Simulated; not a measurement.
# Bond angles in 62SiO₂–19Al₂O₃–19CaO (mol %) glass

A 62SiO₂–19Al₂O₃–19CaO (mol %) glass at 2.69 g/cm³. The cell comes from a melt at 4000 K, run with the pair potential of Pedone and co-workers (2006) and cooled to 300 K at 50 K/ps. After that cell and atoms were relaxed with PBEsol.

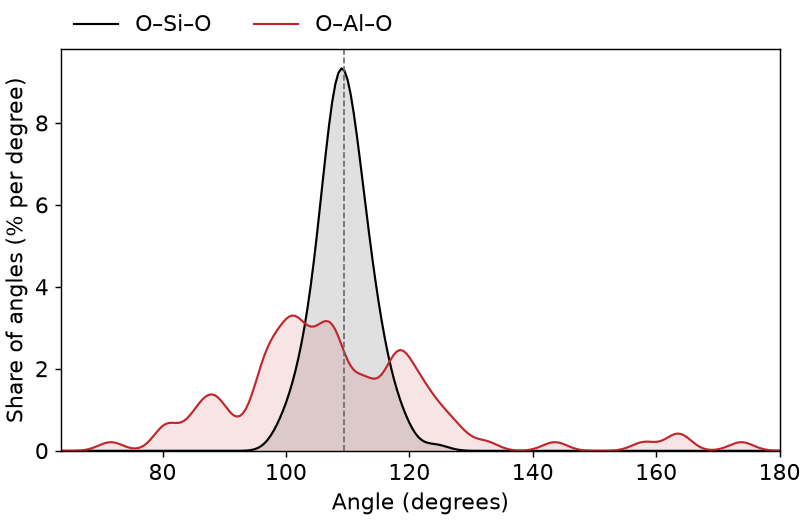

The O–Si–O angles average 109.4° with a standard deviation of 4.2°; every Si atom has four neighbours, and a regular tetrahedron has 109.5° (dashed). The O–Al–O angles average 108.5° with a standard deviation of 17.5°; 11 of the 14 Al atoms have four neighbours, 1 three, 1 five and 1 six, counted to 2.6 Å. Real glass of this kind has fewer aluminium atoms without exactly four oxygens; some of these come from the fast quench. The curves are smoothed by 2°.

Values given without a source come from calculations.

The run (cell relaxation, PBEsol, Ca7Al14Si23O74, 118 atoms, k-mesh 1×1×1, cutoff 420 eV) took 3.1 min on 4 threads of Intel Xeon Platinum 8375C at 2.90GHz (Ice Lake), shared host.
